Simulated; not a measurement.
GaH₂NOSi

```
atom    x (Å)    y (Å)    z (Å)
  Ga   1.4383  -2.3029  -0.7457
   N  -1.9537   0.2046   0.2231
   O  -0.0668  -1.2989  -0.7563
  Si  -1.4489  -0.5017  -1.2683
   H  -1.4696   0.1014   1.1140
   H  -2.7876   0.7807   0.2988
```

Geometry: r2SCAN-D4/def2-SVP.

These are results of isolated molecule in a Gaussian basis; Kohn-Sham density functional theory, functional PBE0, not measurements.

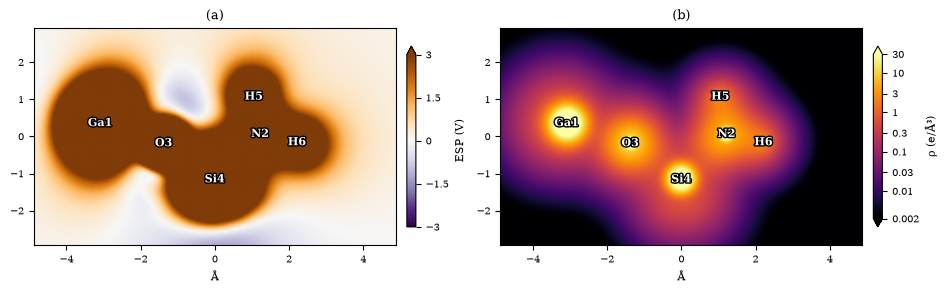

Figure 1. (a) electrostatic potential; (b) electron density on the molecular plane.

### What do the fields say about this system?

- The plane passes through Ga, N, O, Si and H nuclei.
- Si–O (1.68 Å): ρ is about 1.1 e/Å³ halfway.
- Si–N (1.73 Å): ρ is about 1.1 e/Å³ halfway.
- Ga–O (1.81 Å): ρ at the midpoint is about 0.82 e/Å³.
- N–H (1.02 Å): the density is about 2.8 e/Å³ at the midpoint.
- In this plane, outside the dense part of the molecule, the potential is most negative (−1.2 V) near Si4.

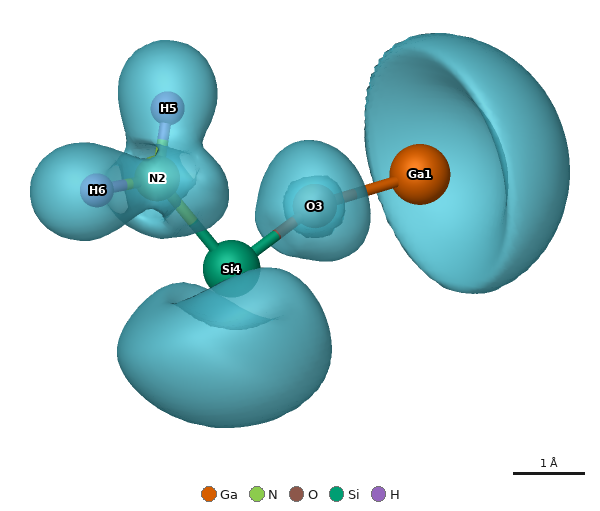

Figure 2. Isosurface of the ELF at 0.75 (cyan), seen at an oblique angle. Only the valence region is drawn (cores and ρ < 0.01 e/Å³ removed).

### Where are the electrons localised?

The ELF exceeds this value in one region on O in which the atom's valence shell and bonds are merged, one lobe on Ga, pointing away from the bonds (lone pairs), one lobe on Si, pointing away from the bonds (lone pairs) and one joined region spread over several atoms (H, N), in which their bonds and any lone pairs are merged. Along the contacts the grid gives the following. Si–O (1.68 Å): the ELF peaks at about 0.85 between the atoms: a polar covalent bond. Si–N (1.73 Å): the ELF peaks at about 0.90 between the atoms, as expected for a polar covalent bond.

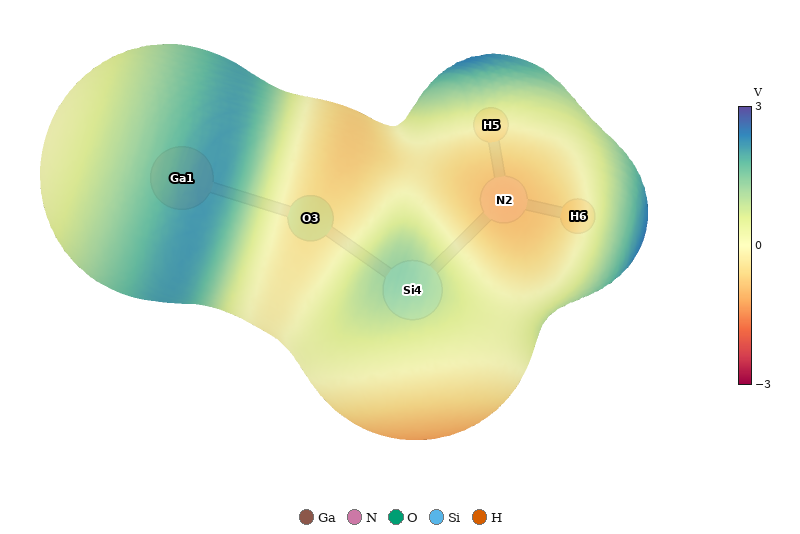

Figure 3. The molecular electrostatic potential painted on the density surface at 0.004 e/bohr³, seen across its widest extent; the colour scale runs from red (negative) to blue (positive).

### Which sites attract a positive test charge, and which a negative one?

A positive charge is drawn to the negative regions and a negative charge to the positive ones. The most negative region (about −1.3 V) lies over Si4, the most positive (about +2.4 V) over H5 and H6.

### How polar is the molecule by this calculation?

Its dipole moment is 1.65 D.

Cost: the run behind this (6 atoms in its input) took 6.3 s of wall time on 2 threads of Arm Neoverse V2. Command: `dft run input.yaml --threads 2 --pin off --max-ram 4350MiB --events-out events.jsonl --progress --plain --runs-dir runs`. The host was shared, and the program was a development build.
